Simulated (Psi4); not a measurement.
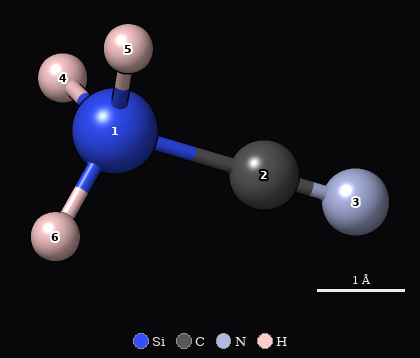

Fig. 1: The input geometry (ball-and-stick view, seen at a tilt; atoms are numbered from 1 in the order of the input). Bond lengths as drawn: C–N 1.15 Å, C–Si 1.87 Å and H–Si 1.46 Å.

# Single-point calculation of CH$_{3}$NSi

System: CH$_{3}$NSi (Si(CN)H3), SMILES [H][Si]([H])([H])C#N.
Method: OMP2/def2-TZVP, RHF (Psi4 1.11).

The geometry comes from this level: GFN2-xTB.

**The input (ch3nsi.inp)**
```
memory 1.6 GB

molecule {
  0 1
  Si    -0.005910     0.005310    -0.607820
  C      0.007280    -0.009780     1.257730
  N      0.023780    -0.021100     2.402800
  H      1.395010     0.016460    -1.024950
  H     -0.715770     1.218710    -1.003950
  H     -0.704390    -1.209600    -1.023800
  units angstrom
  symmetry c1
}

set basis def2-TZVP
set puream true
set e_convergence 1e-09
set d_convergence 1e-08
set scf_type pk
set num_frozen_docc 7

result, w = energy('omp2', return_wfn=True)
```

Command:
```bash
psi4 -i ch3nsi.inp -o ch3nsi.out -n 1
```

**The program's output**
```
Psi4 1.11 release

   => Loading Basis Set <=

    Name: DEF2-TZVP
    Role: ORBITAL
    Keyword: BASIS

         ---------------------------------------------------------
                                   SCF
                              RHF Reference
                        1 Threads,   1525 MiB Core
         ---------------------------------------------------------

  ==> Geometry <==

    Molecular point group: c1
    Full point group: C1

    Geometry (in Angstrom), charge = 0, multiplicity = 1:

       Center              X                  Y                   Z               Mass
    ------------   -----------------  -----------------  -----------------  -----------------
         SI          -0.009938923884     0.009493907961    -1.110558174051    27.976926534650
         C            0.003251076116    -0.005596092039     0.754991825949    12.000000000000
         N            0.019751076116    -0.016916092039     1.900061825949    14.003074004430
         H            1.390981076116     0.020643907961    -1.527688174051     1.007825032230
         H           -0.719798923884     1.222893907961    -1.506688174051     1.007825032230
         H           -0.708418923884    -1.205416092039    -1.526538174051     1.007825032230

  Running in c1 symmetry.

  Rotational constants: A =      2.83348  B =      0.16547  C =      0.16546 [cm^-1]
  Rotational constants: A =  84945.46205  B =   4960.80016  C =   4960.40481 [MHz]
  Nuclear repulsion =   82.887837989854177

  Charge       = 0
  Multiplicity = 1
  Electrons    = 30
  Nalpha       = 15
  Nbeta        = 15

  ==> Algorithm <==

  SCF Algorithm Type is PK.
  DIIS enabled.
  MOM disabled.
  Fractional occupation disabled.
  Guess Type is SAD.
  Energy threshold   = 1.00e-09
  Density threshold  = 1.00e-08
  Integral threshold = 1.00e-12

  ==> Primary Basis <==

  Basis Set: DEF2-TZVP
    Blend: DEF2-TZVP
    Number of shells: 47
    Number of basis functions: 117
    Number of Cartesian functions: 132
    Spherical Harmonics?: true
    Max angular momentum: 3

  ==> Integral Setup <==

  Using in-core PK algorithm.
   Calculation information:
      Number of atoms:                   6
      Number of AO shells:              47
      Number of primitives:             85
      Number of atomic orbitals:       132
      Number of basis functions:       117

      Integral cutoff                 1.00e-12
      Number of threads:                 1

  Performing in-core PK
  Using 47658312 doubles for integral storage.
  We computed 579481 shell quartets total.
  Whereas there are 636756 unique shell quartets.

  ==> DiskJK: Disk-Based J/K Matrices <==

    J tasked:                  Yes
    K tasked:                  Yes
    wK tasked:                  No
    Memory [MiB]:             1144
    Schwarz Cutoff:          1E-12

  Minimum eigenvalue in the overlap matrix is 5.0029071861E-04.
  Reciprocal condition number of the overlap matrix is 8.7899283519E-05.
    Using symmetric orthogonalization.

  ==> Pre-Iterations <==

  SCF Guess: Superposition of Atomic Densities via on-the-fly atomic UHF (no occupation information).

   -------------------------
    Irrep   Nso     Nmo
   -------------------------
     A        117     117
   -------------------------
    Total     117     117
   -------------------------

  ==> Iterations <==

                        Total Energy        Delta E     RMS |[F,P]|

   @RHF iter SAD:  -381.95885940458095   -3.81959e+02   0.00000e+00
   @RHF iter   1:  -382.95080770167073   -9.91948e-01   3.24258e-03 ADIIS/DIIS
   @RHF iter   2:  -383.00266448567339   -5.18568e-02   2.46690e-03 ADIIS/DIIS
   @RHF iter   3:  -383.03705832545751   -3.43938e-02   4.50203e-04 ADIIS/DIIS
   @RHF iter   4:  -383.03939529945256   -2.33697e-03   1.49926e-04 ADIIS/DIIS
   @RHF iter   5:  -383.03969524784577   -2.99948e-04   2.33967e-05 DIIS
   @RHF iter   6:  -383.03970351035491   -8.26251e-06   7.06296e-06 DIIS
   @RHF iter   7:  -383.03970404797485   -5.37620e-07   1.92140e-06 DIIS
   @RHF iter   8:  -383.03970408551714   -3.75423e-08   3.74285e-07 DIIS
   @RHF iter   9:  -383.03970408740736   -1.89021e-09   5.76869e-08 DIIS
   @RHF iter  10:  -383.03970408746466   -5.72982e-11   1.10013e-08 DIIS
   @RHF iter  11:  -383.03970408746545   -7.95808e-13   2.38655e-09 DIIS
  Energy and wave function converged.

  ==> Post-Iterations <==

    Orbital Energies [Eh]
    ---------------------

    Doubly Occupied:

       1A    -68.819873     2A    -15.582130     3A    -11.254469
       4A     -6.170188     5A     -4.277010     6A     -4.276214
       7A     -4.276203     8A     -1.225568     9A     -0.813129
      10A     -0.633491    11A     -0.549215    12A     -0.540279
      13A     -0.540188    14A     -0.475511    15A     -0.475472

    Virtual:

      16A      0.099880    17A      0.112396    18A      0.112399
      19A      0.146163    20A      0.184361    21A      0.184438
      22A      0.206338    23A      0.260331    24A      0.260369
      25A      0.342451    26A      0.366445    27A      0.366566
      28A      0.412333    29A      0.438135    30A      0.438238
      31A      0.462080    32A      0.465689    33A      0.465996
      34A      0.533624    35A      0.570709    36A      0.634055
      37A      0.634860    38A      0.672190    39A      0.674447
      40A      0.675367    41A      0.807563    42A      0.889907
      43A      0.890287    44A      1.027105    45A      1.072154
      46A      1.085562    47A      1.086369    48A      1.206943
      49A      1.207287    50A      1.259682    51A      1.259946
      52A      1.293850    53A      1.295068    54A      1.296008
      55A      1.343214    56A      1.436533    57A      1.473583
      58A      1.500694    59A      1.500793    60A      1.541914
      61A      1.542242    62A      1.638799    63A      1.639009
      64A      1.649446    65A      1.755250    66A      1.755638
      67A      1.953666    68A      2.026558    69A      2.026778
      70A      2.090963    71A      2.092374    72A      2.129636
      73A      2.243089    74A      2.243487    75A      2.275070
      76A      2.360181    77A      2.499464    78A      2.589732
      79A      2.632042    80A      2.633046    81A      2.741778
      82A      2.856889    83A      2.857427    84A      2.922142
      85A      2.960113    86A      2.975421    87A      3.096228
      88A      3.096604    89A      3.191804    90A      3.192024
      91A      3.324660    92A      3.325439    93A      3.411101
      94A      3.412309    95A      3.582225    96A      3.753377
      97A      3.753856    98A      3.815398    99A      4.336671
     100A      4.337069   101A      4.588689   102A      4.894849
     103A      4.894895   104A      5.009778   105A      5.009813
     106A      5.381667   107A      5.381733   108A      5.887173
     109A      5.913353   110A      5.913684   111A      6.294842
     112A      6.742306   113A      6.742713   114A      7.113206
     115A     11.891177   116A     23.618480   117A     33.313422

    Final Occupation by Irrep:
              A
    DOCC [    15 ]
    NA   [    15 ]
    NB   [    15 ]

  @RHF Final Energy:  -383.03970408746545

   => Energetics <=

    Nuclear Repulsion Energy =             82.8878379898541766
    One-Electron Energy =                -692.0372008979265956
    Two-Electron Energy =                 226.1096588206068816
    Total Energy =                       -383.0397040874654522

Computation Completed

Properties will be evaluated at   0.000000,   0.000000,   0.000000 [a0]

Properties computed using the SCF density matrix

 Multipole Moments:

 ------------------------------------------------------------------------------------
     Multipole            Electronic (a.u.)      Nuclear  (a.u.)        Total (a.u.)
 ------------------------------------------------------------------------------------

 L = 1.  Multiply by 2.5417464519 to convert [e a0] to [Debye]
 Dipole X            :          0.0189044           -0.0351824           -0.0162779
 Dipole Y            :         -0.0222730            0.0359941            0.0137211
 Dipole Z            :          2.7680754           -4.3054485           -1.5373731
 Magnitude           :                                                    1.5375205

 ------------------------------------------------------------------------------------

	total time  =          4 seconds =       0.07 minutes
  Constructing Basis Sets for DFOCC...

   => Loading Basis Set <=

    Name: (DEF2-TZVP AUX)
    Role: JKFIT
    Keyword: DF_BASIS_SCF

   => Loading Basis Set <=

    Name: (DEF2-TZVP AUX)
    Role: RIFIT
    Keyword: DF_BASIS_CC

  Module DFOCC Options:
  ----------------------------------------------------------------------------
  ACTIVE                        => (empty)
  BASIS_RELATIVISTIC            => (empty)
  BENCH                         => (empty)
  CC_DIIS_MAX_VECS              => (empty)
  CC_DIIS_MIN_VECS              => (empty)
  CC_LAMBDA                     => (empty)
  CC_MAXITER                    => (empty)
  CC_TYPE                       => (empty)
  CHOLESKY                      => FALSE           !
  CHOLESKY_TOLERANCE            => (empty)
  CI_TYPE                       => (empty)
  COMPUT_S2                     => (empty)
  CUBEPROP_BASIS_FUNCTIONS      => (empty)
  CUBEPROP_FILEPATH             => (empty)
  CUBEPROP_ISOCONTOUR_THRESHOLD => (empty)
  CUBEPROP_ORBITALS             => (empty)
  CUBEPROP_TASKS                => (empty)
  CUBIC_BASIS_TOLERANCE         => (empty)
  CUBIC_BLOCK_MAX_POINTS        => (empty)
  CUBIC_GRID_OVERAGE            => (empty)
  CUBIC_GRID_SPACING            => (empty)
  CUTOFF                        => (empty)
  DDX                           => (empty)
  DEBUG                         => (empty)
  DERTYPE                       => (empty)
  DF_BASIS_CC                   => (empty)
  DIE_IF_NOT_CONVERGED          => (empty)
  DKH_ORDER                     => (empty)
  DOCC                          => (empty)
  DO_DIIS                       => (empty)
  DO_LEVEL_SHIFT                => (empty)
  DO_SCS                        => FALSE           !
  DO_SOS                        => FALSE           !
  E3_SCALE                      => (empty)
  EKT_IP                        => (empty)
  EXTERNAL_POTENTIAL_SYMMETRY   => (empty)
  E_CONVERGENCE                 => 1e-09           !
  FREEZE_CORE                   => (empty)
  FREEZE_CORE_POLICY            => (empty)
  FROZEN_DOCC                   => (empty)
  FROZEN_UOCC                   => (empty)
  HESS_TYPE                     => (empty)
  INTEGRAL_CUTOFF               => (empty)
  INTEGRAL_PACKAGE              => (empty)
  LEVEL_SHIFT                   => (empty)
  LINEQ_SOLVER                  => (empty)
  LITERAL_CFOUR                 => (empty)
  LS_THC_BASIS_TOLERANCE        => (empty)
  LS_THC_DF                     => (empty)
  LS_THC_PRUNING_SCHEME         => (empty)
  LS_THC_RADIAL_POINTS          => (empty)
  LS_THC_SPHERICAL_POINTS       => (empty)
  LS_THC_S_EPSILON              => (empty)
  LS_THC_WEIGHTS_TOLERANCE      => (empty)
  MAT_NUM_COLUMN_PRINT          => (empty)
  MAX_MOGRAD_CONVERGENCE        => (empty)
  MAX_RADIAL_MOMENT             => (empty)
  MBIS_D_CONVERGENCE            => (empty)
  MBIS_MAXITER                  => (empty)
  MBIS_PRUNING_SCHEME           => (empty)
  MBIS_RADIAL_POINTS            => (empty)
  MBIS_SPHERICAL_POINTS         => (empty)
  MOLDEN_WITH_VIRTUAL           => (empty)
  MOLDEN_WRITE                  => (empty)
  MO_DIIS_NUM_VECS              => (empty)
  MO_MAXITER                    => (empty)
  MO_STEP_MAX                   => (empty)
  MP2_AMP_TYPE                  => (empty)
  MP2_OS_SCALE                  => (empty)
  MP2_SOS_SCALE                 => (empty)
  MP2_SOS_SCALE2                => (empty)
  MP2_SS_SCALE                  => (empty)
  MP2_TYPE                      => (empty)
  MP_TYPE                       => (empty)
  NAT_ORBS                      => FALSE           !
  NUM_FROZEN_DOCC               => 7               !
  NUM_FROZEN_UOCC               => (empty)
  NUM_GPUS                      => (empty)
  OCC_ORBS_PRINT                => (empty)
  OEPROP                        => (empty)
  OO_SCALE                      => (empty)
  OPT_METHOD                    => (empty)
  ORBITAL_OPTIMIZER_PACKAGE     => (empty)
  ORB_OPT                       => TRUE            !
  ORB_RESP_SOLVER               => (empty)
  ORTH_TYPE                     => (empty)
  PARENT_SYMMETRY               => (empty)
  PCG_BETA_TYPE                 => (empty)
  PCG_CONVERGENCE               => (empty)
  PCG_MAXITER                   => (empty)
  PCM                           => (empty)
  PE                            => (empty)
  PPL_TYPE                      => (empty)
  PRINT                         => (empty)
  PRINT_NOONS                   => (empty)
  PROPERTIES                    => (empty)
  PROPERTIES_ORIGIN             => (empty)
  PUREAM                        => TRUE            !
  QCHF                          => (empty)
  QC_MODULE                     => (empty)
  RAS1                          => (empty)
  RAS2                          => (empty)
  RAS3                          => (empty)
  RAS4                          => (empty)
  READ_SCF_3INDEX               => (empty)
  REGULARIZATION                => (empty)
  REG_PARAM                     => (empty)
  RELATIVISTIC                  => (empty)
  REMP_A                        => (empty)
  RESTRICTED_DOCC               => (empty)
  RESTRICTED_UOCC               => (empty)
  RMS_MOGRAD_CONVERGENCE        => (empty)
  R_CONVERGENCE                 => (empty)
  SCF_TYPE                      => PK              !
  SCREENING                     => (empty)
  SCS_TYPE                      => (empty)
  SOCC                          => (empty)
  SOS_TYPE                      => (empty)
  TRIPLES_IABC_TYPE             => (empty)
  WFN                           => (empty)
  WFN_TYPE                      => DF-OMP2         !
  WRITER_FILE_LABEL             => (empty)
  ZORA_BASIS_TOLERANCE          => (empty)
  ZORA_NR_DEBUG                 => (empty)
  ZORA_PRUNING_SCHEME           => (empty)
  ZORA_RADIAL_POINTS            => (empty)
  ZORA_SPHERICAL_POINTS         => (empty)

	Warning: cc_lambda option is changed to TRUE
	For this residual convergence, default PCG convergence is:     1.00e-07
	For this energy convergence, default RMS orbital gradient is:     3.16e-07
	For this energy convergence, default MAX orbital gradient is:     2.00e-06

 ==============================================================================
 ==============================================================================
 ==============================================================================

                      DF-OMP2 (DF-OO-MP2)

 ==============================================================================
 ==============================================================================
 ==============================================================================

	MO Hessian type is changed to 'HF'
	MO spaces...

	 FC   OCC   VIR   FV
	----------------------
	  7    8   102    0
	Number of basis functions in the DF-HF basis: 334
	Number of basis functions in the DF-CC basis: 310

	Minimum required memory for amplitudes:     15.24 MB

	Computing DF-MP2 energy using SCF MOs (Canonical DF-MP2)...
	=======================================================================
	Nuclear Repulsion Energy (a.u.)    :    82.88783798985415
	DF-HF Energy (a.u.)                :  -383.03970408746545
	REF Energy (a.u.)                  :  -383.03970408746545
	DF-MP2 Correlation Energy (a.u.)   :    -0.45013051068239
	DF-MP2 Total Energy (a.u.)         :  -383.48983459814787
	=======================================================================

	Number of independent-pairs: 1586

 ==============================================================================
 ================ Performing DF-OMP2 iterations... ============================
 ==============================================================================
	            Minimizing DF-MP2-L Functional
	            ------------------------------
 Iter       E_total           DE           RMS MO Grad      MAX MO Grad      RMS T2
 ----    ---------------    ----------     -----------      -----------     ----------
	successfully fired up coupled DIIS...
   1     -383.4970672604     -7.17e-03       3.79e-04         3.61e-03        1.87e-05
   2     -383.4971960376     -1.29e-04       1.43e-04         1.65e-03        2.55e-06
   3     -383.4972363614     -4.03e-05       1.07e-04         1.34e-03        3.68e-07
   4     -383.4972830133     -4.67e-05       7.07e-05         1.04e-03        3.11e-07
   5     -383.4973142222     -3.12e-05       4.13e-05         6.69e-04        8.27e-08
   6     -383.4973237663     -9.54e-06       2.11e-05         3.51e-04        1.31e-07
   7     -383.4973259419     -2.18e-06       1.14e-05         2.31e-04        1.17e-07
   8     -383.4973261723     -2.30e-07       9.64e-06         2.24e-04        4.07e-08
   9     -383.4973264612     -2.89e-07       7.49e-06         2.02e-04        2.18e-08
  10     -383.4973267242     -2.63e-07       5.52e-06         1.67e-04        1.05e-08
  11     -383.4973268520     -1.28e-07       4.21e-06         1.36e-04        1.03e-08
  12     -383.4973269452     -9.32e-08       2.88e-06         9.47e-05        9.26e-09
  13     -383.4973269695     -2.43e-08       2.43e-06         7.83e-05        3.01e-09
  14     -383.4973269964     -2.69e-08       1.84e-06         5.89e-05        2.45e-09
  15     -383.4973270171     -2.06e-08       1.29e-06         3.81e-05        1.80e-09
  16     -383.4973270262     -9.16e-09       9.04e-07         2.55e-05        1.46e-09
  17     -383.4973270314     -5.14e-09       5.76e-07         1.43e-05        1.06e-09
  18     -383.4973270327     -1.31e-09       4.00e-07         9.37e-06        1.40e-09
  19     -383.4973270335     -7.93e-10       2.33e-07         4.97e-06        5.22e-10
  20     -383.4973270337     -1.79e-10       1.74e-07         3.49e-06        2.97e-10
  21     -383.4973270338     -1.30e-10       1.12e-07         2.64e-06        4.10e-10
  22     -383.4973270339     -5.32e-11       7.43e-08         2.33e-06        2.02e-10
  23     -383.4973270339     -1.21e-11       6.50e-08         2.09e-06        5.79e-11
  24     -383.4973270339     -2.25e-11       4.09e-08         1.33e-06        7.76e-11
  25     -383.4973270339     -8.13e-12       2.72e-08         7.74e-07        3.03e-11
  26     -383.4973270339     -3.07e-12       2.05e-08         5.07e-07        3.95e-11

 ==============================================================================
 ======================== DF-OMP2 ITERATIONS ARE CONVERGED ====================
 ==============================================================================

	Computing MP2 energy using optimized MOs...
	=======================================================================
	Nuclear Repulsion Energy (a.u.)    :    82.88783798985415
	DF-HF Energy (a.u.)                :  -383.03970408746545
	REF Energy (a.u.)                  :  -383.03178466051986
	DF-MP2 Correlation Energy (a.u.)   :    -0.45762294643345
	DF-MP2 Total Energy (a.u.)         :  -383.49732703389890
	=======================================================================

	=======================================================================
	================ DF-OMP2 FINAL RESULTS ================================
	=======================================================================
	Nuclear Repulsion Energy (a.u.)    :    82.88783798985415
	DF-HF Energy (a.u.)                :  -383.03970408746545
	REF Energy (a.u.)                  :  -383.03178466051986
	DF-OMP2 Correlation Energy (a.u.)  :    -0.45762294643100
	Edfomp2 - Eref (a.u.)              :    -0.46554237337659
	DF-OMP2 Total Energy (a.u.)        :  -383.49732703389645
	=======================================================================

	total time  =         20 seconds =       0.33 minutes

    Psi4 run time: 0:00:24.34
```

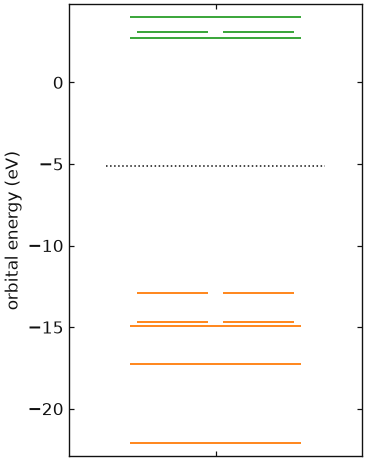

Fig. 2: Orbital energies near the frontier (SCF reference); the dotted line parts filled from empty levels, and levels within 0.02 eV of each other stand side by side. Highest filled −12.94 eV, lowest empty 2.72 eV, 15.66 eV apart.

**Results in brief**

| quantity | value |
| --- | --- |
| outcome | converged |
| total energy | −383.497327 hartree |
| SCF energy | −383.039704 hartree |
| MP2 energy | −383.489835 hartree |
| correlation energy | −0.457623 hartree |
| basis functions | 117 |
| HOMO of the SCF reference | −12.94 eV |
| LUMO of the SCF reference | 2.72 eV |
| hardware | 1 thread of AMD EPYC (Zen 3), 16 GiB of memory available, shared host |
| wall time | 26 s |
| peak memory | 0.55 GiB |
